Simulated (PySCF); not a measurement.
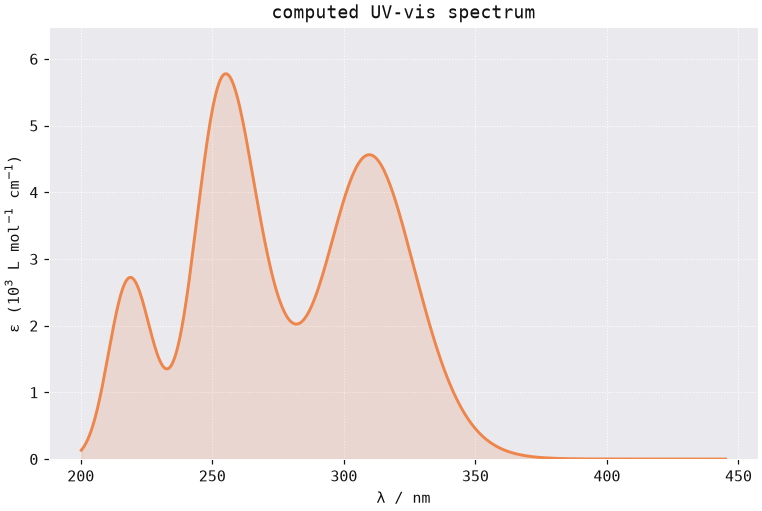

Computed absorption of C₆H₄ClNO₂, SMILES O=[N+]([O-])c1ccccc1Cl. Vertical TDDFT excitations, PBE0/def2-SVPD (IEF-PCM acetone) with PySCF 2.14.0, at a PBE0-D3(BJ)/def2-SVP geometry (no frequency check). Only the first 6 singlet excitations are included; each is broadened by a Gaussian of 1/e half-width 0.30 eV.

Q: Which of the computed transitions is the brightest, and what character does the calculation give it?

A: S4 at 4.88 eV (254 nm), f = 0.102, mixed, the largest part being HOMO−3 → LUMO (48 %).

Q: Where is the lowest singlet, and is it bright?

A: S1 lies at 3.99 eV (311 nm) with f = 0.048, mainly HOMO → LUMO (96 %) (S2 lies within 0.06 eV, too close to order); it is weak.

Q: Does any vertical transition fall in the visible?

A: No singlet lies below 3.1 eV (beyond 400 nm), so at this level no vertical transition falls in the visible.

Note: one conformer of a flexible molecule; core orbitals are frozen in the response.

Time and hardware: the TDDFT PBE0/def2-SVPD run behind this (14 atoms in its input) took 24 s on one thread of AMD EPYC 9R45, with a peak memory of 1.1 GiB. The host was shared with other jobs.
